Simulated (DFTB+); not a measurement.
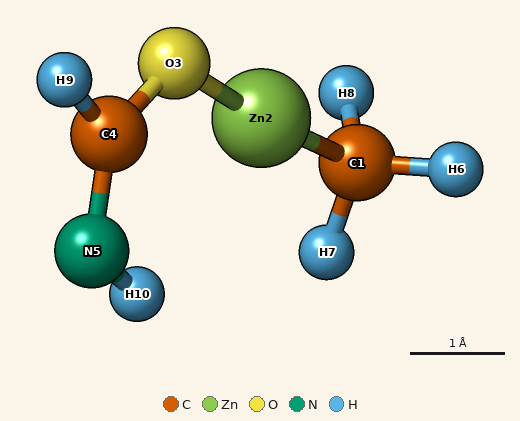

Figure 1. The starting structure (ball-and-stick view, seen at a tilt; atoms are numbered from 1 in the order of the input). Sticks mark near contacts.

## Geometry relaxation of C$_{2}$H$_{5}$NOZn (part 1 of 2)

C$_{2}$H$_{5}$NOZn, SMILES [CH3][Zn][O]C=N, computed with DFTB2, R-SCC (DFTB+ 25.1).

The geometry comes from this level: PBE0-D4/def2-TZVP.

Input file (dftb_in.hsd)
```
# DFTB2 geometry optimisation
Geometry = GenFormat {
  <<< "start.gen"
}
Driver = GeometryOptimisation {
  Optimiser = Rational {}
  MaxSteps = 200
  Convergence = {
    GradElem = 0.003
  }
  AppendGeometries = Yes
}
Hamiltonian = DFTB {
  SCC = Yes
  SlaterKosterFiles = Type2FileNames {
    Prefix = "slakos/"
    Separator = ""
    Suffix = ".spl"
    LowerCaseTypeName = Yes
  }
  MaxAngularMomentum = {
    C = "p"
    Zn = "d"
    O = "p"
    N = "p"
    H = "s"
  }
  Charge = 0
  SCCTolerance = 1e-08
}
Analysis = {
  PrintForces = Yes
}
Options = {
  WriteResultsTag = Yes
}
ParserOptions = {
  ParserVersion = 14
}
```

File start.gen
```
10 C
C Zn O N H
   1  1     -1.731800     -1.318800     -0.779400
   2  2     -0.179100     -0.624000      0.103900
   3  3      1.304200     -0.097900      0.998900
   4  1      1.844300      1.108100      0.941100
   5  4      1.492800      2.139600      0.294900
   6  5     -2.593700     -1.293800     -0.110300
   7  5     -1.961300     -0.722100     -1.664000
   8  5     -1.562700     -2.350900     -1.091500
   9  5      2.737500      1.183300      1.568200
  10  5      0.649800      1.976600     -0.261800
```

Command:
```bash
dftb+ > output.log
```

What the program printed
```
|  DFTB+ development version (commit: a23bfb2)

Reading input file 'dftb_in.hsd'
Parser version: 14

--------------------------------------------------------------------------------
Reading SK-files:
./slakos/cc.spl
./slakos/czn.spl
./slakos/co.spl
./slakos/cn.spl
./slakos/ch.spl
./slakos/znzn.spl
./slakos/zno.spl
./slakos/znn.spl
./slakos/znh.spl
./slakos/oo.spl
./slakos/on.spl
./slakos/oh.spl
./slakos/nn.spl
./slakos/nh.spl
./slakos/hh.spl
Done.

Processed input in HSD format written to 'dftb_pin.hsd'

Starting initialization...
--------------------------------------------------------------------------------
OpenMP threads:              1
Chosen random seed:          1655505695
Current stacksize:           unlimited
Mode:                        Geometry optimisation relaxation
Self consistent charges:     Yes
SCC-tolerance:                 0.100000E-07
Max. scc iterations:                    100
Shell resolved Hubbard:      No
Spin polarisation:           No
Nr. of up electrons:            18.000000
Nr. of down electrons:          18.000000
Periodic boundaries:         No
Electronic solver:           Relatively robust
Mixer:                       Broyden mixer
Mixing parameter:                  0.200000
Nr. of chrg. vec. in memory:            100
Max. SCC-cycles:                        100
Max. nr. of geometry steps:             200
Electronic temperature:              0.100000E-07 H      0.272114E-06 eV
Initial charges:             Set automatically (system chrg:   0.000E+00)
Included shells:             C:  s, p
                            Zn:  s, p, d
                             O:  s, p
                             N:  s, p
                             H:  s
Extra options:
                             Mulliken analysis
                             Force calculation
Force type                   original

--------------------------------------------------------------------------------

***  Geometry step: 0

 iSCC Total electronic   Diff electronic      SCC error
    1   -0.15648438E+02    0.00000000E+00    0.83001156E+00
    2   -0.15664597E+02   -0.15648438E+02    0.58399384E+00
    3   -0.15679372E+02   -0.16158595E-01    0.50629264E-01
    4   -0.15679602E+02   -0.14775556E-01    0.35310262E-01
    5   -0.15679622E+02   -0.23031348E-03    0.25866401E-02
    6   -0.15679624E+02   -0.19096256E-04    0.28997432E-02
    7   -0.15679624E+02   -0.19288365E-05    0.16154148E-02
    8   -0.15679624E+02   -0.11953859E-06    0.16557025E-03
    9   -0.15679624E+02   -0.16157656E-06    0.10822608E-04
   10   -0.15679624E+02   -0.27343017E-08    0.12429058E-04
   11   -0.15679624E+02    0.66080474E-12    0.65842376E-06
   12   -0.15679624E+02   -0.13388401E-10    0.94619725E-07
   13   -0.15679624E+02   -0.19539925E-13    0.73201836E-08

Total Energy:                      -15.3216395748 H         -416.9230 eV
Extrapolated to 0K:                -15.3216395748 H         -416.9230 eV
Total Mermin free energy:          -15.3216395748 H         -416.9230 eV
Force related energy:              -15.3216395748 H         -416.9230 eV

total energy  -1.5321640E+01 H       energy change -1.5321640E+01 H
gradient norm  5.9288095E-02 H/a0    max. gradient  2.4553707E-02 H/a0
step length    0.0000000E+00 a0      max. step      0.0000000E+00 a0

--------------------------------------------------------------------------------

***  Geometry step: 1

 iSCC Total electronic   Diff electronic      SCC error
    1   -0.15665642E+02    0.00000000E+00    0.19431216E-01
    2   -0.15665670E+02    0.13981994E-01    0.98207484E-02
    3   -0.15665681E+02   -0.28579916E-04    0.36981748E-02
    4   -0.15665682E+02   -0.10820917E-04    0.96652607E-03
    5   -0.15665682E+02   -0.83542971E-06    0.15082610E-03
    6   -0.15665682E+02   -0.50190678E-07    0.72321957E-04
    7   -0.15665682E+02   -0.41133852E-09    0.10002331E-04
    8   -0.15665682E+02   -0.55411142E-09    0.42413557E-06
    9   -0.15665682E+02   -0.13789858E-10    0.21781698E-06
   10   -0.15665682E+02   -0.35527137E-14    0.20301111E-07
   11   -0.15665682E+02   -0.71054274E-14    0.52244786E-09

Total Energy:                      -15.3239957037 H         -416.9871 eV
Extrapolated to 0K:                -15.3239957037 H         -416.9871 eV
Total Mermin free energy:          -15.3239957037 H         -416.9871 eV
Force related energy:              -15.3239957037 H         -416.9871 eV

total energy  -1.5323996E+01 H       energy change -2.3561290E-03 H
gradient norm  3.1978412E-02 H/a0    max. gradient  1.6597069E-02 H/a0
step length    5.9081145E-02 a0      max. step      2.4468000E-02 a0

--------------------------------------------------------------------------------

***  Geometry step: 2

 iSCC Total electronic   Diff electronic      SCC error
    1   -0.15660330E+02    0.00000000E+00    0.31599398E-01
    2   -0.15660405E+02    0.53518076E-02    0.15868473E-01
    3   -0.15660430E+02   -0.74933068E-04    0.52352266E-02
    4   -0.15660432E+02   -0.24978528E-04    0.10875230E-02
    5   -0.15660432E+02   -0.14189852E-05    0.21490778E-03
    6   -0.15660432E+02   -0.56240363E-07    0.11941168E-03
    7   -0.15660432E+02   -0.80344620E-09    0.33601554E-05
    8   -0.15660432E+02   -0.90269658E-09    0.43573317E-06
    9   -0.15660432E+02   -0.12168044E-11    0.21676644E-06
   10   -0.15660432E+02   -0.14210855E-13    0.25659072E-08

Total Energy:                      -15.3252100323 H         -417.0202 eV
Extrapolated to 0K:                -15.3252100323 H         -417.0202 eV
Total Mermin free energy:          -15.3252100323 H         -417.0202 eV
Force related energy:              -15.3252100323 H         -417.0202 eV

total energy  -1.5325210E+01 H       energy change -1.2143286E-03 H
gradient norm  2.5074422E-02 H/a0    max. gradient  1.0632022E-02 H/a0
step length    6.6740185E-02 a0      max. step      3.2944573E-02 a0

--------------------------------------------------------------------------------

***  Geometry step: 3

 iSCC Total electronic   Diff electronic      SCC error
    1   -0.15652561E+02    0.00000000E+00    0.59169704E-02
    2   -0.15652564E+02    0.78703449E-02    0.30353622E-02
    3   -0.15652564E+02   -0.23319394E-05    0.43352269E-03
    4   -0.15652564E+02   -0.77481948E-06    0.16502653E-03
    5   -0.15652564E+02   -0.28287737E-07    0.98436976E-05
    6   -0.15652564E+02   -0.55445426E-09    0.44733418E-05
    7   -0.15652564E+02   -0.31210590E-11    0.50489270E-06
    8   -0.15652564E+02   -0.29949376E-11    0.78553953E-07
    9   -0.15652564E+02   -0.12434498E-13    0.65189116E-08

Total Energy:                      -15.3259331959 H         -417.0399 eV
Extrapolated to 0K:                -15.3259331959 H         -417.0399 eV
Total Mermin free energy:          -15.3259331959 H         -417.0399 eV
Force related energy:              -15.3259331959 H         -417.0399 eV

total energy  -1.5325933E+01 H       energy change -7.2316357E-04 H
gradient norm  2.1019984E-02 H/a0    max. gradient  1.1645617E-02 H/a0
step length    5.2635871E-02 a0      max. step      2.8614927E-02 a0

--------------------------------------------------------------------------------

***  Geometry step: 4

 iSCC Total electronic   Diff electronic      SCC error
    1   -0.15647694E+02    0.00000000E+00    0.89002790E-02
    2   -0.15647697E+02    0.48708517E-02    0.51670390E-02
    3   -0.15647698E+02   -0.31839141E-05    0.68442516E-03
    4   -0.15647699E+02   -0.16976243E-05    0.20644460E-03
    5   -0.15647699E+02   -0.27235842E-07    0.25055105E-04
    6   -0.15647699E+02   -0.33124703E-08    0.15166112E-04
    7   -0.15647699E+02   -0.16937562E-10    0.15205756E-05
    8   -0.15647699E+02   -0.19163338E-10    0.41870131E-07
    9   -0.15647699E+02   -0.44764192E-12    0.24857345E-07
   10   -0.15647699E+02   -0.35527137E-14    0.68685289E-08

Total Energy:                      -15.3266482331 H         -417.0593 eV
Extrapolated to 0K:                -15.3266482331 H         -417.0593 eV
Total Mermin free energy:          -15.3266482331 H         -417.0593 eV
Force related energy:              -15.3266482331 H         -417.0593 eV

total energy  -1.5326648E+01 H       energy change -7.1503725E-04 H
gradient norm  1.4882143E-02 H/a0    max. gradient  7.5638099E-03 H/a0
step length    7.7201623E-02 a0      max. step      3.8932060E-02 a0

--------------------------------------------------------------------------------

***  Geometry step: 5

 iSCC Total electronic   Diff electronic      SCC error
    1   -0.15647491E+02    0.00000000E+00    0.72831515E-02
    2   -0.15647493E+02    0.20775789E-03    0.41410754E-02
    3   -0.15647494E+02   -0.22685861E-05    0.73356217E-03
    4   -0.15647494E+02   -0.11872804E-05    0.16981030E-03
    5   -0.15647494E+02   -0.23541089E-07    0.32434845E-04
    6   -0.15647494E+02   -0.27068747E-08    0.19635720E-04
    7   -0.15647494E+02   -0.19321433E-10    0.17269854E-05
    8   -0.15647494E+02   -0.24403590E-10    0.33518104E-07
    9   -0.15647494E+02   -0.51691984E-12    0.13821591E-07
   10   -0.15647494E+02    0.17763568E-14    0.10801359E-08

Total Energy:                      -15.3269305555 H         -417.0670 eV
Extrapolated to 0K:                -15.3269305555 H         -417.0670 eV
Total Mermin free energy:          -15.3269305555 H         -417.0670 eV
Force related energy:              -15.3269305555 H         -417.0670 eV

total energy  -1.5326931E+01 H       energy change -2.8232239E-04 H
gradient norm  1.2023579E-02 H/a0    max. gradient  4.1056678E-03 H/a0
step length    4.2991733E-02 a0      max. step      1.8647825E-02 a0

--------------------------------------------------------------------------------

***  Geometry step: 6

 iSCC Total electronic   Diff electronic      SCC error
    1   -0.15648402E+02    0.00000000E+00    0.46643155E-02
    2   -0.15648404E+02   -0.90819286E-03    0.27055753E-02
    3   -0.15648404E+02   -0.11042113E-05    0.52344665E-03
    4   -0.15648404E+02   -0.62556662E-06    0.69333103E-04
    5   -0.15648404E+02   -0.51247060E-08    0.25307739E-04
    6   -0.15648404E+02   -0.52456173E-09    0.13324418E-04
    7   -0.15648404E+02   -0.14683366E-10    0.12178678E-05
    8   -0.15648404E+02   -0.11141310E-10    0.48560059E-07
    9   -0.15648404E+02   -0.16875390E-12    0.88622549E-08

Total Energy:                      -15.3271967860 H         -417.0742 eV
Extrapolated to 0K:                -15.3271967860 H         -417.0742 eV
Total Mermin free energy:          -15.3271967860 H         -417.0742 eV
Force related energy:              -15.3271967860 H         -417.0742 eV

total energy  -1.5327197E+01 H       energy change -2.6623045E-04 H
gradient norm  1.2592133E-02 H/a0    max. gradient  4.4069635E-03 H/a0
step length    4.4843637E-02 a0      max. step      1.9761920E-02 a0

--------------------------------------------------------------------------------

***  Geometry step: 7

 iSCC Total electronic   Diff electronic      SCC error
    1   -0.15649232E+02    0.00000000E+00    0.29302895E-02
    2   -0.15649233E+02   -0.82784513E-03    0.15503090E-02
    3   -0.15649233E+02   -0.87449261E-06    0.36023396E-03
    4   -0.15649233E+02   -0.39987469E-06    0.16436432E-03
    5   -0.15649233E+02   -0.11091009E-07    0.16420992E-04
    6   -0.15649233E+02   -0.69730000E-09    0.99546720E-05
    7   -0.15649233E+02   -0.11175061E-10    0.13426888E-05
    8   -0.15649233E+02   -0.49666937E-11    0.41493764E-07
    9   -0.15649233E+02   -0.81712415E-13    0.16124799E-07
   10   -0.15649233E+02    0.00000000E+00    0.35606046E-08

Total Energy:                      -15.3275609302 H         -417.0842 eV
Extrapolated to 0K:                -15.3275609302 H         -417.0842 eV
Total Mermin free energy:          -15.3275609302 H         -417.0842 eV
Force related energy:              -15.3275609302 H         -417.0842 eV

total energy  -1.5327561E+01 H       energy change -3.6414428E-04 H
gradient norm  1.4099271E-02 H/a0    max. gradient  6.7107650E-03 H/a0
step length    7.2686900E-02 a0      max. step      2.7526671E-02 a0

--------------------------------------------------------------------------------

***  Geometry step: 8

 iSCC Total electronic   Diff electronic      SCC error
    1   -0.15648638E+02    0.00000000E+00    0.37063295E-02
    2   -0.15648640E+02    0.59487454E-03    0.19445220E-02
    3   -0.15648640E+02   -0.12953664E-05    0.68691082E-03
    4   -0.15648640E+02   -0.34102381E-06    0.10892902E-03
    5   -0.15648640E+02   -0.29435212E-07    0.71827266E-05
    6   -0.15648640E+02   -0.45662141E-09    0.40459288E-05
    7   -0.15648640E+02   -0.51301186E-11    0.57296349E-06
    8   -0.15648640E+02   -0.33200109E-11    0.61046586E-07
    9   -0.15648640E+02   -0.79936058E-13    0.22121462E-08

Total Energy:                      -15.3278625456 H         -417.0924 eV
Extrapolated to 0K:                -15.3278625456 H         -417.0924 eV
Total Mermin free energy:          -15.3278625456 H         -417.0924 eV
Force related energy:              -15.3278625456 H         -417.0924 eV
```

Time and hardware: the DFTB+ run behind this (10 atoms in its input) needed 0.28 s of wall time on one thread of Intel Xeon Platinum 8488C (Sapphire Rapids). The host was shared with other jobs.
